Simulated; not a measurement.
# Carriers in Al3GaAs4 (ordered alloy, x = 0.25, cubic ordering, run in its primitive cell, cell built by hand)

Wanted: the gap, valleys, effective masses and constant-relaxation-time transport of Al3GaAs4 (ordered alloy, x = 0.25, cubic ordering, run in its primitive cell, cell built by hand).

Main program and level: unnamed code; DFT r2SCAN, scalar-relativistic, plane waves, PAW; PAW set soft_1.

The structure was built from a prototype and need not be the compound's stable phase.

## Step 1: The structure

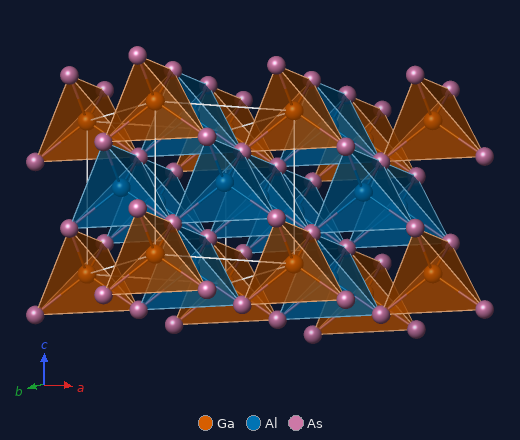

Start, viewed from a free direction; gallium orange, aluminium blue, arsenic pink. 2×1×1 cells are drawn. Some periodic images of atoms are drawn too.

## Step 2: A first look on a coarse mesh

A coarse mesh with broad smearing shows cheaply whether there is a gap and how far the cell is from rest. The later settings follow from it.

Contents of input.yaml:

```yaml
crystal:
  lattice:
    - [5.659, 0.0, 0.0]
    - [0.0, 5.659, 0.0]
    - [0.0, 0.0, 5.659]
  atoms:
    - { symbol: Ga, position: [0.0, 0.0, 0.0] }
    - { symbol: Al, position: [0.0, 0.5, 0.5] }
    - { symbol: Al, position: [0.5, 0.0, 0.5] }
    - { symbol: Al, position: [0.5, 0.5, 0.0] }
    - { symbol: As, position: [0.25, 0.25, 0.25] }
    - { symbol: As, position: [0.25, 0.75, 0.75] }
    - { symbol: As, position: [0.75, 0.25, 0.75] }
    - { symbol: As, position: [0.75, 0.75, 0.25] }
kpoints:
  mp_grid: { grid: [4, 4, 4] }
hamiltonian:
  xc: r2scan
  pseudopotentials: { kind: paw, paw: { folder: soft_1 } }
scf:
  occupations: { method: gaussian, width: 0.1 }
output:
  forces: true
  stress: true
  eigenvalues: true
```

Run with:

```bash
dft run input.yaml --threads 4 --pin off --max-ram 9216MiB --backend cpu --events-out ev --progress --plain --runs-dir out
```

Numbers of over 12 decimals in the logs are rounded to 6 here.

What it wrote:

```text
Engine: dft, x86_64-unknown-linux-gnu
Pseudopotentials: kind: paw
Pseudopotential: Ga, paw, valence charge 13, recommended cutoff 500 eV (meta_gga), soft_1/Ga.paw
Pseudopotential: Al, paw, valence charge 3, recommended cutoff 500 eV (meta_gga), soft_1/Al.paw
Pseudopotential: As, paw, valence charge 15, recommended cutoff 500 eV (meta_gga), soft_1/As.paw
Functional definition: r2SCAN
  parameter k0 = 0.174
  parameter k1 = 0.065
  parameter a1 = 4.9479
  exchange = r2scan_x(k0 = k0, k1 = k1, a1 = a1)
  correlation = r2scan_c
Crystal: 8 atoms, lattice volume = 181.225 Å³
Basis set: ecut = 500 eV, 4625 PW (Γ), exchange–correlation on 180×180×180 points (64 copies of the dense FFT grid, shifted against one another)
Bands: 50, of which v1, the nominal top of the filled ones, is band 41 counted from 1 (40 counted from 0)
Symmetry: 24 space group operations
Space group: P-43m (ITA 215), of the structure as read, at distance tolerance 5.7e-5 Å
k-points: 10 of 64 (time reversal used)
Non-local potential: Ga, projectors of the file, l = 0: 2, l = 1: 2, l = 2: 3, l = 3: 1
Non-local potential: Al, projectors of the file, l = 0: 2, l = 1: 2, l = 2: 1
Non-local potential: As, projectors of the file, l = 0: 2, l = 1: 2, l = 2: 3, l = 3: 1
PAW form: soft (Blöchl's): semilocal exchange-correlation on the pseudo side does not see the compensation charge
PAW frozen core: Ga, regenerated for the run's functional (the file was generated under x = pbe(κ = 0.804, μ = 0.219515), c = pbe(β = 0.066725))
PAW frozen core: Al, regenerated for the run's functional (the file was generated under x = pbe(κ = 0.804, μ = 0.219515), c = pbe(β = 0.066725))
PAW frozen core: As, regenerated for the run's functional (the file was generated under x = pbe(κ = 0.804, μ = 0.219515), c = pbe(β = 0.066725))
PAW one-centre angular grid: Ga, 590 points (default); XC on 160 Gauss nodes
PAW one-centre angular grid: Al, 302 points (default); XC on 160 Gauss nodes
PAW one-centre angular grid: As, 590 points (default); XC on 160 Gauss nodes
Initial density: superposition of atomic densities (chi_scale 0.1, normalization cell, long waves kept (reshape's long-wave potential 0.01 eV rms))
Initial wavefunctions: pseudopotential atomic-orbital guess
Functional: x = r2scan, c = r2scan; τ floored in thin density (d = 2e-4 eV/Å³)
SCF iter   1: F=—  HF=-24874.588291 eV  |F-HF|=—  |Δ(HF+E_count)|=         —  Δρ=4.30e-2  dr2=2.88e0  dr2_τ=4.09e-2  ethr=3.10e-3  ⟨swp⟩=7.7  Hψ=2028  notcnv=0
preconditioner: auto → Resta (q_TF=auto, 2.391 Å⁻¹)  ε∞=3.2  [insulator: Δε(μ)=1.590 eV  Ē_g=11.987 eV  σ=0.100 eV  W_gap=1.00  n_scr=32 (ndim 8)  ℏωp=17.9 eV  f_vac=0.000  D(μ)=0.00/eV (n_scr^D=0)  ε∞_Penn≈3.2]
SCF iter   2: F=—  HF=-24874.464700 eV  |F-HF|=—  |Δ(HF+E_count)|=   1.24e-1  Δρ=2.42e-2  dr2=9.18e-1  dr2_τ=5.90e-3  ethr=3.10e-3  ⟨swp⟩=2.8  Hψ=713  notcnv=0  defer=33
SCF iter   3: F=—  HF=-24874.550232 eV  |F-HF|=—  |Δ(HF+E_count)|=   8.55e-2  Δρ=5.31e-3  dr2=5.77e-2  dr2_τ=8.17e-4  ethr=1.12e-3  ⟨swp⟩=3.6  Hψ=956  notcnv=0  defer=33
SCF iter   4: F=—  HF=-24874.506043 eV  |F-HF|=—  |Δ(HF+E_count)|=   4.42e-2  Δρ=2.34e-3  dr2=7.01e-3  dr2_τ=7.13e-5  ethr=7.04e-5  ⟨swp⟩=2.2  Hψ=936  notcnv=0  defer=33
SCF iter   5: F=—  HF=-24874.510016 eV  |F-HF|=—  |Δ(HF+E_count)|=   3.97e-3  Δρ=7.70e-4  dr2=1.01e-3  dr2_τ=2.08e-5  ethr=8.55e-6  ⟨swp⟩=2.0  Hψ=877  notcnv=0  defer=33
SCF iter   6: F=—  HF=-24874.508471 eV  |F-HF|=—  |Δ(HF+E_count)|=   1.54e-3  Δρ=2.22e-4  dr2=6.81e-5  dr2_τ=1.55e-6  ethr=1.24e-6  ⟨swp⟩=2.0  Hψ=877  notcnv=0  defer=33
SCF iter   7: F=—  HF=-24874.508475 eV  |F-HF|=—  |Δ(HF+E_count)|=   3.23e-6  Δρ=6.58e-5  dr2=9.15e-6  dr2_τ=1.43e-7  ethr=8.31e-8  ⟨swp⟩=2.0  Hψ=910  notcnv=0  defer=33
SCF iter   8: F=—  HF=-24874.508476 eV  |F-HF|=—  |Δ(HF+E_count)|=   1.27e-6  Δρ=1.19e-5  dr2=3.84e-7  dr2_τ=3.75e-9  ethr=1.12e-8  ⟨swp⟩=2.0  Hψ=877  notcnv=0  defer=33
SCF iter   9: F=-24874.508476 eV  HF=-24874.508476 eV  |F-HF|=3.21e-9  |Δ(HF+E_count)|=   1.34e-7  Δρ=3.52e-6  dr2=2.28e-8  dr2_τ=3.85e-10  ethr=1.22e-10  ⟨swp⟩=12.5  Hψ=2418  notcnv=0
SCF 1 converged in 9 iterations: F = -24874.508476 eV  dr2 = 2.28e-8
  greatest PAW one-centre occupation: 0.999 electrons in one spin orbital (limit 2), on the As atom at site 5 (counted from 0), in its partial waves of l = 2
SCF converged after 9 iterations
Free energy (F): -24874.508476 eV
Harris-Foulkes:  -24874.508476 eV  (|F-HF|=3.21e-9)
Internal energy: -24874.508476 eV  (E = F + TS)
E sigma→0 (E₀):  -24874.508476 eV
Fermi energy:    7.113134 eV
--- Per-component energies (eV) ---
  E_band       = -1194.771738
  E_kinetic    = 573.240421
  E_local      = -11242.609874  (includes V_loc(G=0)·N_el)
  E_nonlocal   = -1635.250278
  E_hartree    = 6240.136647
  E_xc         = -428.887881
  E_vxc        = -467.042395  (∫ρ·V_xc dr)
  E_paw        = -11530.215380  (= ΣΔE_a)
  E_vpaw       = -926.311252  (= ΣTr[D̂ρ^β])
  E_aug_tail   = 0.000112  (compensation charges beyond the density's cutoff)
  E_vtau       = 22.922741  (kinetic-family band-sum trace: ∫τ·v_τ [+ j·A + Jᵃ·Aᵃ] dr)
  E_ewald      = -6844.259276
  E_core_change = -6.662967  (= ΣΔE_core)
  E_smearing   = -0.000000  (= −TS)
  E_closure    = -0.000000  (closes the sum)
  Σ components = -24874.508476   (vs F -24874.508476, Δ=0.00e0)
--- Forces (eV/Å), atoms counted from 1 ---
  atom   1  Ga    -0.00000000     0.00000000    -0.00000000
  atom   2  Al    -0.00000000     0.00000000     0.00000000
  atom   3  Al    -0.00000000     0.00000000     0.00000000
  atom   4  Al    -0.00000000     0.00000000    -0.00000000
  atom   5  As     0.02933949     0.02933949     0.02933949
  atom   6  As     0.02933949    -0.02933949    -0.02933949
  atom   7  As    -0.02933949     0.02933949    -0.02933949
  atom   8  As    -0.02933949    -0.02933949     0.02933949
  max |Σ_I F_I| component: 1.18e-16 eV/Å
--- Stress (GPa, compression-positive) ---
        0.624372      -0.000000      -0.000000
        0.000000       0.624372      -0.000000
       -0.000000      -0.000000       0.624372
  P = ⅓ Tr σ = 0.6244 GPa (6.244 kbar)
--- Band table (eV; the first three rows and the last of 10) ---
  k-point 0: bands = [... 37 lower, 3.9756, 6.3309, 6.3309, 6.3309, 8.0643, 8.1437, 8.1437, 8.1437, ... 5 higher]
  k-point 1: bands = [... 37 lower, 4.2034, 4.9119, 5.7922, 5.7922, 8.3550, 9.1142, 9.2238, 9.2238, ... 5 higher]
  k-point 2: bands = [... 37 lower, 4.8155, 4.8155, 4.9320, 4.9320, 9.0251, 9.2415, 10.3190, 10.4816, ... 5 higher]
  k-point 9: bands = [... 37 lower, 5.4125, 5.4524, 5.4524, 5.4524, 7.8884, 8.9521, 8.9521, 8.9521, ... 5 higher]
```

It took 10 s on 4 threads of Intel Xeon at 2.50GHz (Skylake/Cascade Lake), shared host; peak memory 0.85 GiB; 36 s of CPU time.

Numbers from this step:

* free energy: -24874.5085 eV
* pressure: 0.6244 GPa
* energy per atom: -3109.3136 eV
* volume per atom: 22.65 Å³/atom
* VBM k: 0, 0, 0
* CBM k: -0.5, -0.5, -0.5
* gap on the ground-state mesh: 1.558 eV
* direct gap on the ground-state mesh: 1.733 eV

The cell starts near rest (0.6 GPa), and the mesh shows a gap of 1.56 eV.

## Step 3: Relaxation

Band edges move by tens of meV for each per cent of volume, so cell and ions are relaxed before anything is read from the bands.

input.yaml: that of step 2 with these lines changed.

```diff
@@ -20,3 +20,3 @@
 scf:
-  occupations: { method: gaussian, width: 0.1 }
+  occupations: { method: gaussian, width: 0.02 }
 output:
@@ -25 +25,10 @@
   eigenvalues: true
+  write_density: true
+  write_potential: true
+  elf: true
+  volumetric_format: npy
+relax:
+  adjacent_minimum: "off"
+  f_tol: 0.005
+  max_steps: 80
+  cell: { stress_tol: 0.05 }
```

What it wrote:

```text
[...]
Crystal: 8 atoms, lattice volume = 181.225 Å³
Basis set: ecut = 500 eV, 4625 PW (Γ), exchange–correlation on 180×180×180 points (64 copies of the dense FFT grid, shifted against one another)
Bands: 50, of which v1, the nominal top of the filled ones, is band 41 counted from 1 (40 counted from 0)
Symmetry: 24 space group operations
[...]
k-points: 10 of 64 (time reversal used)
[...]
SCF iter   1: F=—  HF=-24874.588336 eV  |F-HF|=—  |Δ(HF+E_count)|=         —  Δρ=4.30e-2  dr2=2.88e0  dr2_τ=4.09e-2  ethr=3.10e-3  ⟨swp⟩=7.4  Hψ=2007  notcnv=0
[...]
SCF iter   9: F=-24874.508476 eV  HF=-24874.508476 eV  |F-HF|=2.13e-9  |Δ(HF+E_count)|=   1.28e-7  Δρ=3.49e-6  dr2=2.22e-8  dr2_τ=3.63e-10  ethr=1.22e-10  ⟨swp⟩=16.1  Hψ=3578  notcnv=0
SCF 1 converged in 9 iterations: F = -24874.508476 eV  dr2 = 2.22e-8
[...]
relax step   1: F+E_penalty+E_count = -24874.50847596 eV  Δ(F+E_penalty+E_count) = +0.000e0 eV  max|allowed force component| = 2.934e-2 eV/Å  Δτ_max = 0.0000 Å  P = +0.624 GPa  Ω = 181.225 Å³  (9 SCF iters, dr2 threshold 1.00e-7 eV, accepted)
Crystal: 8 atoms, lattice volume = 182.663 Å³
Basis set: ecut = 500 eV, 4697 PW (Γ), exchange–correlation on 180×180×180 points (64 copies of the dense FFT grid, shifted against one another)
[...]
iter 1 solved again at ethr=5.03e-7 eV; its pass at ethr=3.10e-3 eV (dr2=4.13e-4 eV) is discarded
[...]
SCF iter   6: F=-24874.511587 eV  HF=-24874.511587 eV  |F-HF|=1.26e-8  |Δ(HF+E_count)|=   1.05e-7  Δρ=3.15e-6  dr2=3.15e-8  dr2_τ=4.11e-10  ethr=9.76e-10  ⟨swp⟩=11.7  Hψ=3957  notcnv=0
SCF 2 converged in 6 iterations: F = -24874.511587 eV  dr2 = 3.15e-8
[...]
relax step   2: F+E_penalty+E_count = -24874.51158709 eV  Δ(F+E_penalty+E_count) = -3.111e-3 eV  max|allowed force component| = 1.718e-3 eV/Å  Δτ_max = 0.0043 Å  P = +0.021 GPa  Ω = 182.663 Å³  energy of the carried Pulay correction = -1.760e-4 eV  (6 SCF iters, dr2 threshold 8.00e-7 eV, accepted)
[...]
SCF iter   1: F=—  HF=-24874.511762 eV  |F-HF|=—  |Δ(HF+E_count)|=         —  Δρ=2.02e-5  dr2=6.10e-8  dr2_τ=1.22e-8  ethr=2.07e-7  ⟨swp⟩=3.0  Hψ=3180  notcnv=0
eigensolver tolerance schedule: the retry pair's looser diagonalisation over-reported the residual by 2780.55 of it (diagonalisation noise at 0.23 of the residual, at the tolerance the schedule requests for it); recorded, not acted on — ethr = c·dr2/N_el stays at c = 1.0e-1
[...]
SCF iter   2: F=—  HF=-24874.511756 eV  |F-HF|=—  |Δ(HF+E_count)|=   6.87e-6  Δρ=1.09e-5  dr2=2.99e-8  dr2_τ=3.45e-8  ethr=7.44e-11  ⟨swp⟩=2.8  Hψ=1003  notcnv=0
[...]
SCF iter   5: F=-24874.511757 eV  HF=-24874.511757 eV  |F-HF|=2.91e-11  |Δ(HF+E_count)|=  5.93e-10  Δρ=1.63e-7  dr2=6.67e-11  dr2_τ=5.43e-13  ethr=1.00e-12  ⟨swp⟩=7.1  Hψ=2230  notcnv=0
SCF 3 converged in 5 iterations: F = -24874.511757 eV  dr2 = 6.67e-11
relax step   3: F+E_penalty+E_count = -24874.51175697 eV  Δ(F+E_penalty+E_count) = -1.699e-4 eV  max|allowed force component| = 1.719e-3 eV/Å  Δτ_max = 0.0000 Å  P = +0.022 GPa  Ω = 182.663 Å³  stress off target by 2.18e-2 GPa  SCF on the basis re-selected at this cell (its energy is not comparable with the rows above)  (5 SCF iters)
basis re-selected at this cell: Δ(F+E_penalty+E_count) = -1.699e-4 eV, ΔP = +0.000 GPa vs the last step (what re-selecting the basis moved, of the pressure what is left beyond the Pulay correction that the steps carried, after the strain that the cell walked since its last selection, with what the two solves' SCF thresholds leave and, on support functions, any second-order correction that the steps lacked; it is no m [...]
SCF converged after 5 iterations
Free energy (F): -24874.511757 eV
[...]
Internal energy: -24874.511757 eV  (E = F + TS)
E sigma→0 (E₀):  -24874.511757 eV
Fermi energy:    7.001347 eV
[...]
--- Forces (eV/Å), atoms counted from 1 ---
  atom   1  Ga     0.00000000     0.00000000    -0.00000000
  atom   2  Al     0.00000000     0.00000000    -0.00000000
  atom   3  Al     0.00000000     0.00000000    -0.00000000
  atom   4  Al     0.00000000     0.00000000    -0.00000000
  atom   5  As    -0.00171916    -0.00171916    -0.00171916
  atom   6  As    -0.00171916     0.00171916     0.00171916
  atom   7  As     0.00171916    -0.00171916     0.00171916
  atom   8  As     0.00171916     0.00171916    -0.00171916
  max |Σ_I F_I| component: 8.48e-17 eV/Å
--- Stress (GPa, compression-positive) ---
        0.021846      -0.000000       0.000000
       -0.000000       0.021846       0.000000
        0.000000       0.000000       0.021846
  P = ⅓ Tr σ = 0.0218 GPa (0.218 kbar)
--- Band table (eV; the first three rows and the last of 10) ---
  k-point 0: bands = [... 37 lower, 3.9025, 6.2389, 6.2389, 6.2389, 7.9399, 8.0676, 8.0676, 8.0676, ... 5 higher]
  k-point 1: bands = [... 37 lower, 4.1322, 4.8164, 5.7069, 5.7069, 8.2689, 9.0085, 9.1378, 9.1378, ... 5 higher]
  k-point 2: bands = [... 37 lower, 4.7426, 4.7426, 4.8515, 4.8515, 8.9276, 9.1532, 10.2024, 10.3686, ... 5 higher]
  k-point 9: bands = [... 37 lower, 5.3188, 5.3786, 5.3786, 5.3786, 7.7635, 8.8319, 8.8319, 8.8319, ... 5 higher]
--- Relaxed structure (2 steps of the walk, 2 accepted, 1 SCFs on fresh bases) ---
  F+E_penalty+E_count = -24874.51175697 eV   max|allowed force component| = 1.719e-3 eV/Å   (the final SCF, on the basis selected at the relaxed cell)
  cell:  # Å, volume = 182.6634 Å³
    - [5.673929, 0, 0]
    - [0, 5.673929, 0]
    - [0, 0, 5.673929]
  atoms:
    - { symbol: Ga, position: [0, 0, 0] }
    - { symbol: Al, position: [0, 0.5, 0.5] }
    - { symbol: Al, position: [0.5, 0, 0.5] }
    - { symbol: Al, position: [0.5, 0.5, 0] }
    - { symbol: As, position: [0.250440, 0.250440, 0.250440] }
    - { symbol: As, position: [0.250440, 0.749560, 0.749560] }
    - { symbol: As, position: [0.749560, 0.250440, 0.749560] }
    - { symbol: As, position: [0.749560, 0.749560, 0.250440] }
```

The job ended after 31 s (4 threads; peak memory 0.91 GiB).

Relaxation path:

```csv
step,energy less that of the first step (eV),largest force component (eV/Å),pressure (GPa),volume (Å³)
1,0.0000,0.0293,0.62,181.23
2,-0.0031,0.0017,0.02,182.66
3*,-0.0033,0.0017,0.02,182.66
```

Relaxation steps marked * repeat the geometry before them on a plane-wave basis chosen anew for their cell, so energy and pressure can jump there.

Forces are held to the 24 operations that the run works with; a distortion that breaks them can't arise in this run.

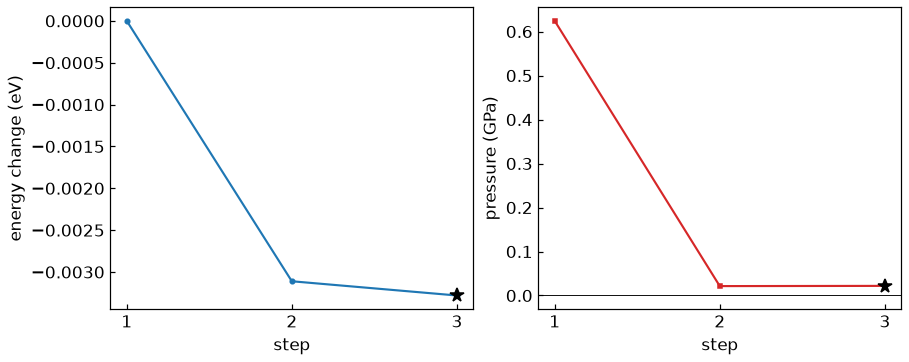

Energy and pressure along the relaxation. Stars mark steps on a basis chosen anew.

| conventional cell, symmetrised | before | after | change |
| --- | --- | --- | --- |
| a (Å) | 5.659 | 5.674 | +0.3 % |
| b (Å) | 5.659 | 5.674 | +0.3 % |
| c (Å) | 5.659 | 5.674 | +0.3 % |
| volume (Å³/atom) | 22.65 | 22.83 | +0.8 % |

This step gave:

| Item | Value |
| --- | --- |
| free energy | -24874.5118 eV |
| pressure | 0.02185 GPa |
| energy per atom | -3109.3140 eV |
| volume per atom | 22.83 Å³/atom |
| gap on the ground-state mesh | 1.525 eV |
| direct gap on the ground-state mesh | 1.701 eV |

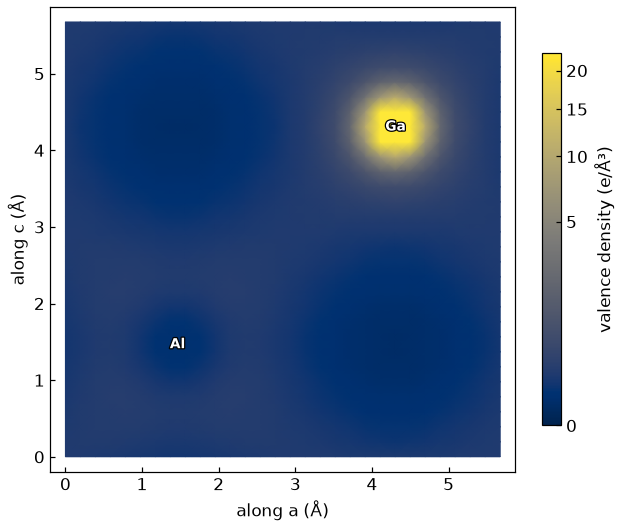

Valence density in the ac plane at fractional y = 1.000, with atoms of Ga and Al within 0.2 Å of it. It is the smooth field of the valence electrons, not physical close to the nuclei. The map starts off the cell's origin, so that atoms lie inside it. The colour scale is stretched toward low values.

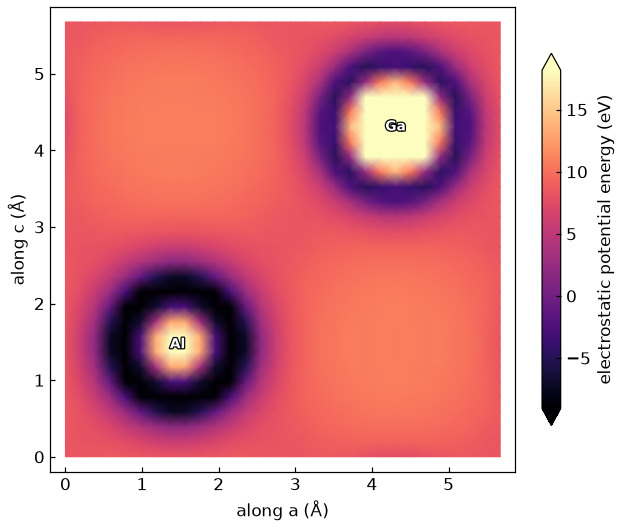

Electrostatic potential energy in the ac plane at fractional y = 1.000, with atoms of Ga and Al within 0.2 Å of it. With pseudopotentials it is smooth inside the atoms' cores, unlike the true potential. The map starts off the cell's origin, so that atoms lie inside it.

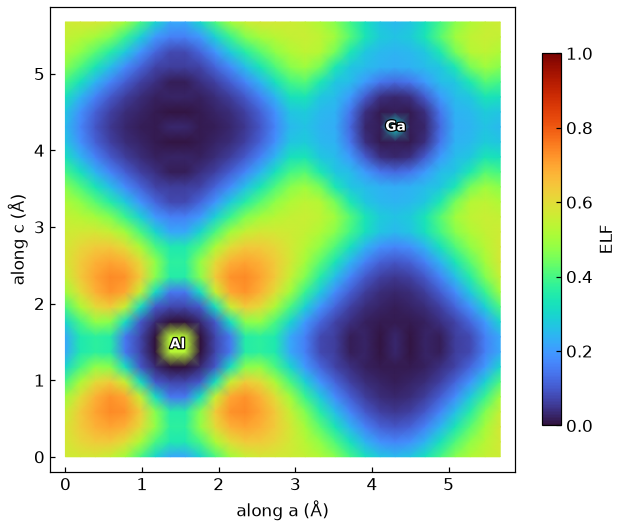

ELF in the ac plane at fractional y = 1.000, with atoms of Ga and Al within 0.2 Å of it. It is the smooth field of the valence electrons, not physical close to the nuclei. The map starts off the cell's origin, so that atoms lie inside it.

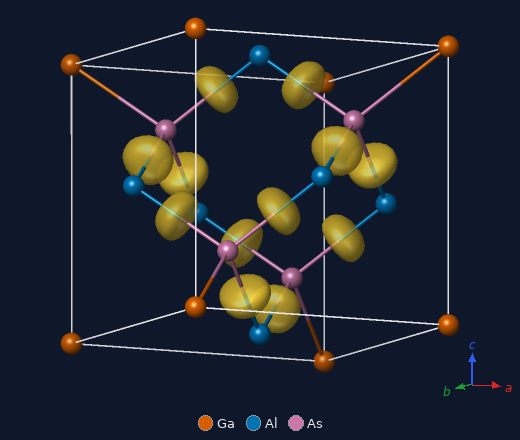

Surface of ELF = 0.85. Bonds to atoms that aren't drawn are left out.

The relaxation ends with a largest force component of 0.0017 eV/Å and a pressure of 0.02 GPa.

(Part 1 of 3 ends here.)

[Launcher and loader lines and one remark on files are left out of these logs.]

[Logs are printed without paths, hosts, clocks, repeated set-up lines and the standing remarks that a program may print on its own settings, such as how far it seeks lower states.]

[Hosts, paths, dates, database ids (printed as entryN), source tags and the programs' standing remarks are cut or masked in the printed files.]
